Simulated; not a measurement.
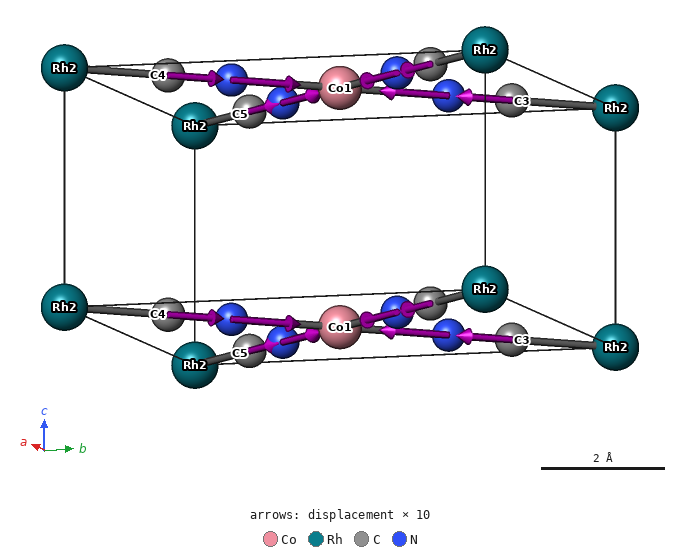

This is a relaxation of solid CoRhC4N4 (a generated structure, set up in P4/mmm) (coarse preliminary run). The starting structure is drawn; purple arrows show the displacements (the part carried along by the change of the cell is left out), magnified 10 times.

Style: ball-and-stick. Shown: the cell of the calculation, from a free direction.

These are results of an electronic-structure code, DFT PBE, scalar-relativistic, plane waves, PAW, not measurements. (plane-wave cutoff 420 eV; k-point mesh 4 × 4 × 4; occupations gaussian; smearing width 0.1 eV; collinear spin; cell and atoms relaxed; force threshold 0.04 eV/Å; at most 70 steps)

What happened in the run?

Over 6 accepted moves (7 points after the start) the energy falls by 1.362 eV per cell of the calculation. Largest force component: 1.5 eV/Å at the start, 0.039 eV/Å at the end. The pressure goes from −1.62 to −0.23 GPa. At 1 point the geometry stayed and the basis and grid were re-selected for the new cell (energy shift of 32.4 meV per cell of the calculation at most each time). The largest moves relative to the cell, 0.13 Å, are those of N atoms. By element the largest moves are N 0.13 Å, C 0.10 Å. Co and Rh stay in place. The volume changes by −23.8 %, with a = b 7.205 → 7.048 Å (−2.2 %), c 3.953 → 3.147 Å (−20.4 %). Among the contacts that change: Co–N 2.007 → 1.834 Å, C–Rh 1.917 → 1.980 Å. The space group stays P4/mmm (No. 123).

Limits of the set-up: the k-point mesh may be coarse for a cell with partly filled bands; without a dispersion correction the spacing of layers or molecules that only dispersion holds together is unreliable.

Time and hardware: the PBE cell relaxation behind this (10 atoms in its input) took 2.7 min of wall time on one thread of Intel Xeon 6975P-C (Granite Rapids), with a peak memory of 0.68 GiB. The command was `dft run input.yaml --threads 1 --pin off --max-ram 2560MiB --backend cpu --events-out ev --progress --plain --runs-dir out`. The host was shared, and the program was a development build.
